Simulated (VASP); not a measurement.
# LaSb2Au with PBEsol: from relaxation to properties

Aim: relax LaSb2Au, then compute properties on the relaxed cell. The steps: full relaxation (PBEsol), second relaxation, density, ELF and potential (PBEsol), band structure (PBEsol), density of states (PBEsol) and optical spectrum (PBEsol). Left out of this account: 1 further run (relaxation: it shows nothing beyond the runs told). The start is a cell from a database of measured crystal structures.

Method: PBEsol; plane waves and PAW (La, Sb, Au), in VASP 6.6.1.

### 1. The starting structure

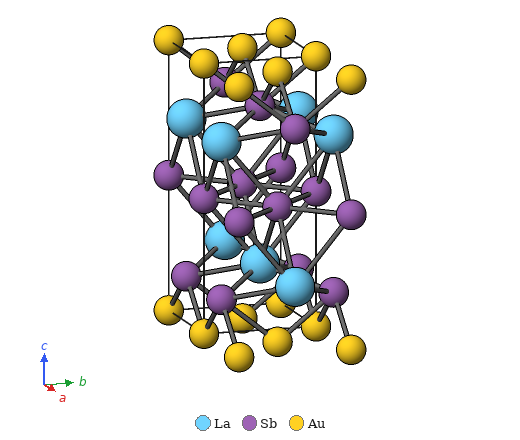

The cell as given, slightly off an axis (lanthanum blue, antimony purple, gold yellow). 2×1×1 cells are drawn. Some periodic images of atoms are drawn too.

### 2. Full relaxation (PBEsol)

The start need not lie at this functional's minimum. ISIF = 3 frees volume, shape and positions, and EDIFFG sets the threshold on forces and stress at which the search stops. PBEsol restores the gradient expansion of exchange and is tuned for the cells of solids.

INCAR

```
SYSTEM = LaSb2Au
PREC = Accurate
ENCUT = 400
EDIFF = 1E-06
NELM = 100
ISMEAR = 0
SIGMA = 0.05
LREAL = .FALSE.
ALGO = Normal
GGA = PS
NBANDS = 40
LASPH = .TRUE.
LORBIT = 11
LWAVE = .FALSE.
LCHARG = .FALSE.
KPAR = 4
IBRION = 2
NSW = 60
ISIF = 3
EDIFFG = -0.01
```

POSCAR

```
LaSb2Au
1.0
    4.4360000000      0.0000000000      0.0000000000
    0.0000000000      4.4360000000      0.0000000000
    0.0000000000      0.0000000000     10.4320000000
La Sb Au
2 4 2
Direct
    0.5000000000      0.0000000000      0.7531500000
    0.0000000000      0.5000000000      0.2468500000
    0.5000000000      0.0000000000      0.1694000000
    0.0000000000      0.5000000000      0.8306000000
    0.0000000000      0.0000000000      0.5000000000
    0.5000000000      0.5000000000      0.5000000000
    0.0000000000      0.0000000000      0.0000000000
    0.5000000000      0.5000000000      0.0000000000
```

KPOINTS

```
Automatic mesh
0
Gamma
5 5 3
0 0 0
```

Potentials, in the order of the species: La, Sb and Au (PBE family, release 64).

Launch:

```
$ mpirun -np 4 vasp_std
```

Log:

```text
[banner, memory and clock lines left out]
running    4 mpi-ranks, on    1 nodes
 distrk:  each k-point on    1 cores,    4 groups
 distr:  one band on    1 cores,    1 groups

 POSCAR found type information on POSCAR LaSbAu
 POSCAR found :  3 types and       8 ions
|                                                                             |
|               ----> ADVICE to this user running VASP <----                  |
|                                                                             |
|     You enforced a specific xc type in the INCAR file but a different       |
|     [... a line on the potential file left out ...]
|     I HOPE YOU KNOW WHAT YOU ARE DOING!                                     |
|                                                                             |

 LDA part: xc-table for (Slater+PW92), standard interpolation
 POSCAR, INCAR and KPOINTS ok, starting setup
 FFT: planning ... GRIDC
 FFT: planning ... GRID_SOFT
 FFT: planning ... GRID
 WAVECAR not read
 entering main loop
       N       E                     dE             d eps       ncg     rms          rms(c)
DAV:   1     0.555370655884E+03    0.55537E+03   -0.19860E+04   960   0.157E+03
DAV:   2     0.851315614538E+02   -0.47024E+03   -0.43335E+03  1160   0.329E+02
DAV:   3    -0.225359946484E+02   -0.10767E+03   -0.10287E+03  1368   0.162E+02
DAV:   4    -0.430543200781E+02   -0.20518E+02   -0.18924E+02  1864   0.634E+01
DAV:   5    -0.457543825277E+02   -0.27001E+01   -0.25172E+01  1736   0.209E+01    0.131E+01
DAV:   6    -0.433704583737E+02    0.23839E+01   -0.43736E+01  1728   0.406E+01    0.119E+01
DAV:   7    -0.432630893461E+02    0.10737E+00   -0.58710E+00  1584   0.182E+01    0.657E+00
DAV:   8    -0.431781485921E+02    0.84941E-01   -0.16742E+00  1592   0.742E+00    0.171E+00
DAV:   9    -0.431561871940E+02    0.21961E-01   -0.20874E-01  1624   0.335E+00    0.564E-01
DAV:  10    -0.431545089370E+02    0.16783E-02   -0.29110E-02  1648   0.100E+00    0.275E-01
DAV:  11    -0.431546519001E+02   -0.14296E-03   -0.42651E-03  1832   0.402E-01    0.950E-02
DAV:  12    -0.431547155845E+02   -0.63684E-04   -0.50435E-04  1720   0.102E-01    0.525E-02
DAV:  13    -0.431547842055E+02   -0.68621E-04   -0.30360E-04  1904   0.770E-02    0.268E-02
DAV:  14    -0.431548000964E+02   -0.15891E-04   -0.67231E-05  1848   0.376E-02    0.132E-02
DAV:  15    -0.431548026484E+02   -0.25520E-05   -0.49171E-05  1880   0.382E-02    0.268E-03
DAV:  16    -0.431548033170E+02   -0.66858E-06   -0.37290E-06  1168   0.111E-02
   1 F= -.43154803E+02 E0= -.43151757E+02  d E =-.431548E+02
 curvature:   0.00 expect dE= 0.000E+00 dE for cont linesearch  0.000E+00
 trial: gam= 0.00000 g(F)=  0.153E-01 g(S)=  0.232E-01 ort = 0.000E+00 (trialstep = 0.100E+01)
 search vector abs. value=  0.385E-01
 bond charge predicted
       N       E                     dE             d eps       ncg     rms          rms(c)
DAV:   1    -0.432716371839E+02   -0.11683E+00   -0.47110E+00  1464   0.167E+01    0.192E+00
DAV:   2    -0.431929502048E+02    0.78687E-01   -0.44882E-01  1512   0.532E+00    0.716E-01
DAV:   3    -0.431865196619E+02    0.64305E-02   -0.47977E-02  1624   0.153E+00    0.519E-01
DAV:   4    -0.431835300357E+02    0.29896E-02   -0.14349E-02  1688   0.758E-01    0.125E-01
DAV:   5    -0.431831151394E+02    0.41490E-03   -0.35260E-03  1584   0.406E-01    0.110E-01
DAV:   6    -0.431831781867E+02   -0.63047E-04   -0.45560E-04  1672   0.142E-01    0.445E-02
DAV:   7    -0.431831897537E+02   -0.11567E-04   -0.12962E-04  1880   0.606E-02    0.156E-02
DAV:   8    -0.431831942753E+02   -0.45216E-05   -0.15055E-05  1768   0.194E-02    0.931E-03
DAV:   9    -0.431831956159E+02   -0.13406E-05   -0.86616E-06  1544   0.165E-02    0.405E-03
DAV:  10    -0.431831957463E+02   -0.13045E-06   -0.18302E-06   920   0.119E-02
   2 F= -.43183196E+02 E0= -.43181207E+02  d E =-.283924E-01
[... from here on, the cycles between the ionic steps are left out ...]
   3 F= -.43189322E+02 E0= -.43188067E+02  d E =-.345189E-01
   4 F= -.43202831E+02 E0= -.43201308E+02  d E =-.135089E-01
   5 F= -.43204561E+02 E0= -.43202670E+02  d E =-.152388E-01
   6 F= -.43206249E+02 E0= -.43204619E+02  d E =-.168838E-02
   7 F= -.43206908E+02 E0= -.43205658E+02  d E =-.234718E-02
   8 F= -.43207034E+02 E0= -.43205691E+02  d E =-.247289E-02
   9 F= -.43208036E+02 E0= -.43206827E+02  d E =-.100231E-02
  10 F= -.43208183E+02 E0= -.43207038E+02  d E =-.114900E-02
  11 F= -.43208194E+02 E0= -.43207040E+02  d E =-.116002E-02
  12 F= -.43208622E+02 E0= -.43207458E+02  d E =-.428485E-03
  13 F= -.43209068E+02 E0= -.43207867E+02  d E =-.873645E-03
 curvature:  -2.00 expect dE=-0.263E-03 dE for cont linesearch -0.349E-06
 trial: gam= 0.15922 g(F)=  0.185E-04 g(S)=  0.113E-03 ort =-0.132E-04 (trialstep = 0.115E+01)
 search vector abs. value=  0.153E-03
 bond charge predicted
       N       E                     dE             d eps       ncg     rms          rms(c)
DAV:   1    -0.432100961971E+02   -0.10289E-02   -0.29960E-02  1408   0.136E+00    0.196E-01
DAV:   2    -0.432091995217E+02    0.89668E-03   -0.33631E-03  1520   0.477E-01    0.766E-02
DAV:   3    -0.432091287605E+02    0.70761E-04   -0.41204E-04  1616   0.137E-01    0.558E-02
DAV:   4    -0.432091037003E+02    0.25060E-04   -0.12316E-04  1656   0.704E-02    0.128E-02
DAV:   5    -0.432091005937E+02    0.31066E-05   -0.36031E-05  1568   0.409E-02    0.132E-02
DAV:   6    -0.432091026914E+02   -0.20977E-05   -0.64333E-06  1320   0.198E-02    0.353E-03
DAV:   7    -0.432091027606E+02   -0.69200E-07   -0.12622E-06   776   0.102E-02
  14 F= -.43209103E+02 E0= -.43207867E+02  d E =-.351954E-04
 trial-energy change:   -0.000035  1 .order   -0.000035   -0.000149    0.000078
 step:   0.7531(harm=  0.7531)  dis= 0.00043  next Energy=   -43.209116 (dE=-0.487E-04)
 reached required accuracy - stopping structural energy minimisation
```

It took 2.4 min on 4 MPI ranks of Intel Xeon 6975P-C (Granite Rapids), shared host; peak memory 1.2 GiB; 9.6 min of CPU time.

Lines that name or quote the potential files are left out of all logs, and their timing lines are given in words.

From OUTCAR (step 2):

```text
ion  position               nearest neighbor table
   1  0.500  0.000  0.753-   4 3.24   4 3.24   4 3.24   4 3.24   8 3.40   8 3.40   7 3.40   7 3.40
                             5 3.45   5 3.45   6 3.45   6 3.45
   2  0.000  0.500  0.247-   3 3.24   3 3.24   3 3.24   3 3.24   7 3.40   8 3.40   8 3.40   7 3.40
                             5 3.45   6 3.45   5 3.45   6 3.45
   3  0.500  0.000  0.169-   7 2.84   8 2.84   8 2.84   7 2.84   2 3.24   2 3.24   2 3.24   2 3.24

  LATTYP: Found a simple tetragonal cell.
 ALAT       =     4.4360000000
 C/A-ratio  =     2.3516681695

 Subroutine GETGRP returns: Found 16 space group operations
 (whereof  8 operations were pure point group operations)

The static configuration has the point symmetry D_2d.
 The point group associated with its full space group is D_4h.

 Found     12 irreducible k-points:

   k-points           NKPTS =     12   k-points in BZ     NKDIM =     12   number of bands    NBANDS=     40

   dimension x,y,z NGX =    30 NGY =   30 NGZ =   70
   dimension x,y,z NGXF=    60 NGYF=   60 NGZF=  140

   ENCUT  =  400.0 eV  29.40 Ry    5.42 a.u.   7.23  7.23 17.01*2*pi/ulx,y,z

   NELECT =      64.0000    total number of electrons

 k-points in reciprocal lattice and weights: Automatic mesh
   0.00000000  0.00000000  0.00000000       0.013
   0.20000000  0.00000000  0.00000000       0.053
   0.40000000  0.00000000  0.00000000       0.053
   0.20000000  0.20000000  0.00000000       0.053
   0.40000000  0.20000000  0.00000000       0.107
   0.40000000  0.40000000  0.00000000       0.053
   0.00000000  0.00000000  0.33333333       0.027
   0.20000000  0.00000000  0.33333333       0.107
   0.40000000  0.00000000  0.33333333       0.107
   0.20000000  0.20000000  0.33333333       0.107
   0.40000000  0.20000000  0.33333333       0.213
   0.40000000  0.40000000  0.33333333       0.107

 average (electrostatic) potential at core
       1 -94.9324       2 -94.9324       3 -83.4324       4 -83.4324       5 -83.2993
       6 -83.2993       7 -64.8799       8 -64.8799

 E-fermi :   8.7086

 k-point     1 :       0.0000    0.0000    0.0000
  band No.  band energies     occupation
    ...
     27       7.1165      2.00000
     28       7.1165      2.00000
     29       7.3646      2.00000
     30       8.4036      2.00000
     31       8.7150      0.85647
     32       9.2412      0.00000
     33       9.2412      0.00000
     34      10.2239      0.00000
     35      10.6087      0.00000
     36      10.6887      0.00000
    ...

 k-point     2 :       0.2000    0.0000    0.0000
  band No.  band energies     occupation
    ...
     27       6.7666      2.00000
     28       7.0605      2.00000
     29       7.4228      2.00000
     30       8.4827      2.00000
     31       8.5562      1.99998
     32       8.8204      0.00155
     33       9.5879      0.00000
     34       9.9505      0.00000
     35      10.0681      0.00000
     36      10.2168      0.00000
    ...

 k-point     3 :       0.4000    0.0000    0.0000
  band No.  band energies     occupation
    ...
     28       7.6297      2.00000
     29       7.6401      2.00000
     30       7.6466      2.00000
     31       7.6814      2.00000
     32       7.7638      2.00000
     33       8.7406      0.36503
     34       9.1155      0.00000
     35      10.4998      0.00000
     36      10.6854      0.00000
     37      10.9543      0.00000
    ...

  Total        0.0788157      0.0788157      0.0483945      0.0000000      0.0000000      0.0000000
  in kB        0.6256715      0.6256715      0.3841760      0.0000000      0.0000000      0.0000000
  external PRESSURE =       0.5451730 kB  Pullay stress =       0.0000000 kB

  energy-cutoff  :      400.00
  volume of cell :      201.83
      direct lattice vectors                 reciprocal lattice vectors
     4.453741281  0.000000000  0.000000000     0.224530330  0.000000000 -0.000000000
     0.000000000  4.453741281  0.000000000     0.000000000  0.224530330  0.000000000
     0.000000000  0.000000000 10.174822151    -0.000000000  0.000000000  0.098281816

 POSITION                                       TOTAL-FORCE (eV/Angst)
 -----------------------------------------------------------------------------------
      2.22687      0.00000      7.61517        -0.000000     -0.000000     -0.003404
      4.45374      2.22687      2.55965         0.000000      0.000000      0.003404
      2.22687      0.00000      1.77598        -0.000000      0.000000     -0.002227
      0.00000      2.22687      8.39884         0.000000     -0.000000      0.002227
      0.00000      0.00000      5.08741        -0.000000     -0.000000      0.000000
      2.22687      2.22687      5.08741        -0.000000      0.000000      0.000000
      0.00000      0.00000      0.00000        -0.000000     -0.000000      0.000000
      2.22687      2.22687      0.00000        -0.000000      0.000000      0.000000
 -----------------------------------------------------------------------------------
    total drift:                                0.000000      0.000000      0.000000

  FREE ENERGIE OF THE ION-ELECTRON SYSTEM (eV)
  ---------------------------------------------------
  free  energy   TOTEN  =       -43.2091027606 eV

  energy  without entropy=      -43.2066312943  energy(sigma->0) =      -43.20786703

 reached required accuracy - stopping structural energy minimisation

 total charge
# of ion       s       p       d       f       tot
--------------------------------------------------
    1        2.023   5.622   0.768   0.151   8.564
    2        2.023   5.622   0.768   0.151   8.564
    3        1.145   1.275   0.042   0.000   2.462
    4        1.145   1.275   0.042   0.000   2.462
    5        1.182   1.215   0.030   0.000   2.427
    6        1.182   1.215   0.030   0.000   2.427
    7        0.592   0.379   8.730   0.000   9.701
    8        0.592   0.379   8.730   0.000   9.701
--------------------------------------------------
tot          9.885  16.981  19.140   0.302  46.309

[... 3 further parts left out ...]
```

CONTCAR:

```
LaSb2Au
   1.00000000000000
     4.4537412812437118    0.0000000000000000    0.0000000000000000
     0.0000000000000000    4.4537412812437118    0.0000000000000000
     0.0000000000000000    0.0000000000000000   10.1748221514291757
  La              Sb              Au
     2     4     2
Direct
     0.5000000000000000    0.0000000000000000    0.7484327217094735
     1.0000000000000000    0.5000000000000000    0.2515672782905265
     0.5000000000000000    0.0000000000000000    0.1745465021293452
     0.0000000000000000    0.5000000000000000    0.8254534978706547
     0.0000000000000000    0.0000000000000000    0.5000000000000000
     0.5000000000000000    0.5000000000000000    0.5000000000000000
     0.0000000000000000    0.0000000000000000    0.0000000000000000
     0.5000000000000000    0.5000000000000000    0.0000000000000000
```

The k-mesh is coarse for a metal. The PAW data sets were made with PBE, which is usual practice but a small mismatch for other functionals. The run keeps the 16 symmetry operations of its start, so it cannot find a distortion of lower symmetry.

The steps of the relaxation:

| step | energy less that of the first step (eV) | largest force (eV/Å) | pressure (GPa) | volume (Å³) |
| --- | --- | --- | --- | --- |
| 1 | 0.0000 | 0.3762 | -0.56 | 205.28 |
| 2 | -0.0284 | 0.2671 | 0.36 | 202.63 |
| 3 | -0.0345 | 0.2502 | 1.04 | 200.78 |
| 4 | -0.0480 | 0.1837 | 0.46 | 201.64 |
| 5 | -0.0498 | 0.1476 | 0.18 | 202.10 |
| 6 | -0.0514 | 0.1158 | -0.01 | 202.49 |
| 7 | -0.0521 | 0.0577 | -0.32 | 203.19 |
| 8 | -0.0522 | 0.0738 | -0.24 | 202.99 |
| 9 | -0.0532 | 0.0594 | -0.08 | 202.52 |
| 10 | -0.0534 | 0.0481 | 0.05 | 202.17 |
| 11 | -0.0534 | 0.0502 | 0.04 | 202.23 |
| 12 | -0.0538 | 0.0332 | 0.00 | 202.20 |
| 13 | -0.0543 | 0.0108 | -0.05 | 202.11 |
| 14 | -0.0543 | 0.0034 | 0.05 | 201.83 |

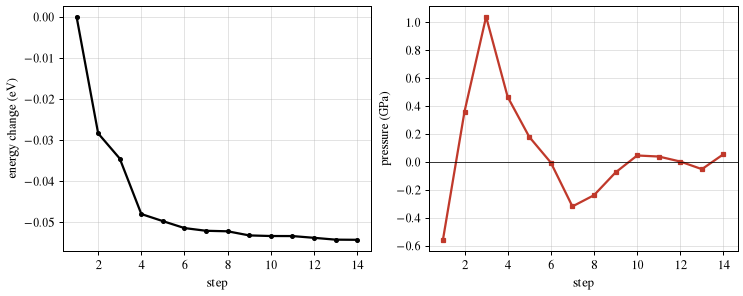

Energy and pressure along the relaxation.

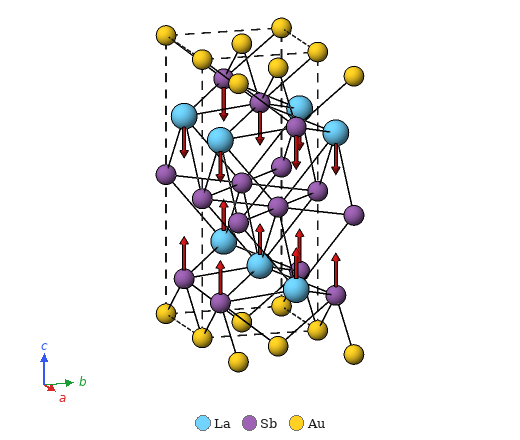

Displacements in the relaxation, exaggerated, measured against the changing cell; the longest in the cell stands for 0.05 Å. 2×1×1 cells are drawn. Some periodic images of atoms are drawn too.

| conventional cell, symmetrised | before | after | change |
| --- | --- | --- | --- |
| a (Å) | 4.436 | 4.454 | +0.4 % |
| b (Å) | 4.436 | 4.454 | +0.4 % |
| c (Å) | 10.432 | 10.175 | -2.5 % |
| volume (Å³/atom) | 25.66 | 25.23 | -1.7 % |

The atoms that moved most (Å, as changes of fractional coordinates times the final cell):

| atom | dx | dy | dz | length |
| --- | --- | --- | --- | --- |
| Sb4 | 0.000 | 0.000 | -0.052 | 0.052 |
| Sb3 | 0.000 | 0.000 | 0.052 | 0.052 |
| La2 | 0.000 | 0.000 | 0.048 | 0.048 |
| La1 | 0.000 | 0.000 | -0.048 | 0.048 |

Final coordinates:

```cif
data_structure
_symmetry_space_group_name_H-M 'P 1'
_symmetry_Int_Tables_number 1
_cell_length_a 4.4537
_cell_length_b 4.4537
_cell_length_c 10.1748
_cell_angle_alpha 90.000
_cell_angle_beta 90.000
_cell_angle_gamma 90.000
_cell_volume 201.83
loop_
_atom_site_label
_atom_site_type_symbol
_atom_site_fract_x
_atom_site_fract_y
_atom_site_fract_z
_atom_site_occupancy
La1 La 0.50000 0.00000 0.74843 1
La2 La 0.00000 0.50000 0.25157 1
Sb3 Sb 0.50000 0.00000 0.17455 1
Sb4 Sb 0.00000 0.50000 0.82545 1
Sb5 Sb 0.00000 0.00000 0.50000 1
Sb6 Sb 0.50000 0.50000 0.50000 1
Au7 Au 0.00000 0.00000 0.00000 1
Au8 Au 0.50000 0.50000 0.00000 1
```

This step gave:

```
electrons                       : 64
bands                           : 40
irreducible k-points            : 12
symmetry operations             : 16
free energy (TOTEN)             : -43.21 eV
energy at zero smearing         : -43.21 eV
Fermi energy                    : 8.709 eV
pressure                        : 0.05452 GPa
metallic                        : yes
SCF cycles over all ionic steps : 109
```

It ends with a largest force of 0.003 eV/Å and a pressure of 0.05 GPa. The volume lies -1.7 % from that of the database's start, which holds the thermal and zero-point expansion of its experiment.

[end of part 1 of 4]

[Lines on the potential files, build, host, timing and source positions are cut from VASP's logs without a mark.]

[Logs are printed without paths, hosts, clocks, repeated set-up lines and the standing remarks that a program may print on its own settings, such as how far it seeks lower states.]

[Hosts, paths, dates, database ids (printed as entryN), source tags and the programs' standing remarks are cut or masked in the printed files.]

[A measured line is paired with the nearest computed mode of its activity, which favours agreement.]

[In band tables of VASP the shares of atoms and orbitals are scaled to a sum of 1 inside the atoms' spheres.]
